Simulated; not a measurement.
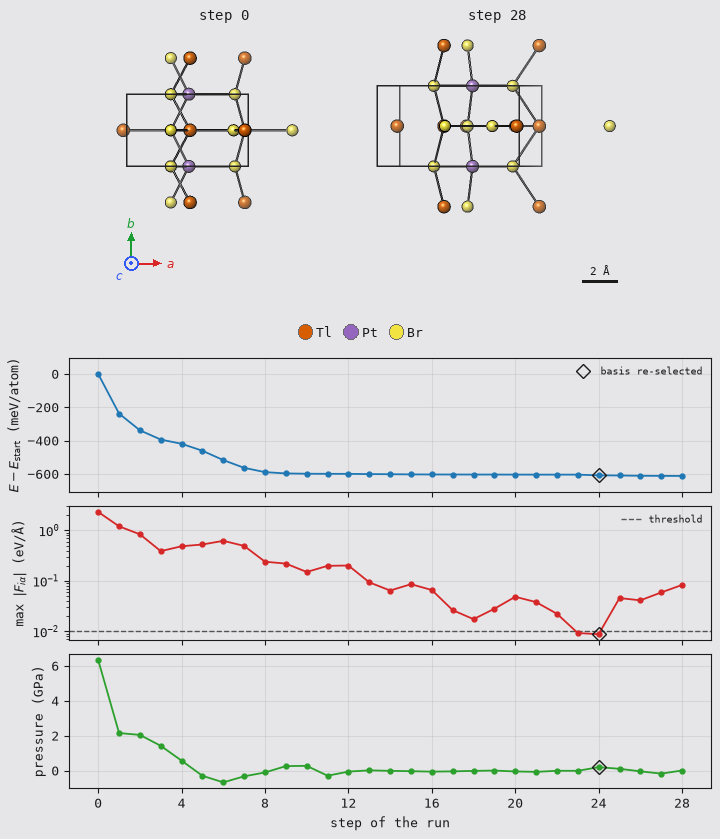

First and last geometry of a relaxation of a crystal of Tl$_{2}$PtBr$_{4}$ (built on the Al2ZnSe4-6 type type), with the history of the run. A ball-and-stick model of the cell of the calculation, seen along the c axis.

The calculation used DFT, PBEsol, plane waves, PAW. (plane-wave cutoff 420 eV; k-point mesh 4 × 6 × 4; occupations fermi dirac; smearing width 0.03 eV; no spin polarisation; cell and atoms relaxed; force threshold 0.01 eV/Å; at most 120 steps)

Question: What do the curves and the structures tell?

Answer: The run was cut off at its time limit before the relaxation converged, so the last structure is only a point on the way. The atom that moves furthest relative to the cell is a Br atom (1.37 Å roughly along [1 0 1]). By element the largest moves are Br 1.37 Å, Tl 0.64 Å, Pt 0.55 Å. The volume changes by +23.2 %, with a 7.033 → 8.322 Å (+18.3 %), b 4.176 → 4.663 Å (+11.6 %), c 7.541 → 7.430 Å (−1.5 %), β 90.3° → 108.8°. Some distances before and after: Br–Tl 2.751 → 4.075 Å, Br–Tl 2.708 → 3.426 Å, Br–Tl 2.649 → 3.260 Å, Br–Tl 2.636 → 3.119 Å. Bonds break, among them: Br–Tl (2.75 → 4.07 Å). Among the angles between lasting bonds that change: Br–Pt–Br 112.1° → 171.8°, Br–Pt–Br 100.0° → 142.9°, Pt–Br–Pt 100.0° → 142.9°. The space group stays Pm (No. 6). Over 27 accepted moves (28 points after the start) the energy falls by 611 meV per atom. Largest force component: 2.3 eV/Å at the start, 0.083 eV/Å at the end. Pressure: 6.34 GPa at the start and 0.01 GPa at the end. The SCF was repeated once at an unchanged geometry on a basis and grid sized afresh for the cell, which shifted the energy by 4.1 meV per atom at most. Cost: 5.7 min on 4 threads of Arm Neoverse V1 (shared host), peak memory 0.79 GiB.

```
step  E − E(0), meV/atom  largest force component, eV/Å  pressure, GPa  volume, Å³/atom                      note
   0                0.00                         2.3177           6.34           31.642                          
   1             -237.20                         1.2043           2.16           33.460                          
   2             -337.52                         0.8376           2.05           34.052                          
   3             -393.00                         0.3894           1.43           35.273                          
   4             -418.30                         0.4861           0.58           37.161                          
   5             -460.24                         0.5270          -0.29           38.769                          
   6             -516.23                         0.6227          -0.67           39.417                          
   7             -562.61                         0.4935          -0.32           39.227                          
   8             -588.32                         0.2404          -0.10           37.510                          
   9             -596.11                         0.2206           0.27           36.340                          
  10             -597.97                         0.1506           0.28           36.396                          
  11             -598.42                         0.1992          -0.28           36.671                          
  12             -598.66                         0.2022          -0.05           36.601                          
  13             -600.05                         0.0939           0.02           36.982                          
  14             -600.77                         0.0647          -0.01           36.980                          
  15             -601.98                         0.0863          -0.03           37.024                          
  16             -602.32                         0.0662          -0.05           36.890                          
  17             -602.61                         0.0264          -0.04           36.869                          
  18             -602.73                         0.0175          -0.01           36.840                          
  19             -602.92                         0.0282           0.01           36.830                          
  20             -603.13                         0.0486          -0.04           36.813                          
  21             -603.24                         0.0381          -0.06           36.823                          
  22             -603.37                         0.0224           0.00           36.787                          
  23             -603.40                         0.0093           0.00           36.722                          
  24             -607.52                         0.0088           0.20           36.722  same geometry, new basis
  25             -608.42                         0.0459           0.11           37.199                          
  26             -610.11                         0.0414          -0.03           38.276                          
  27             -610.73                         0.0592          -0.17           39.174                          
  28             -611.19                         0.0835           0.01           38.979
```
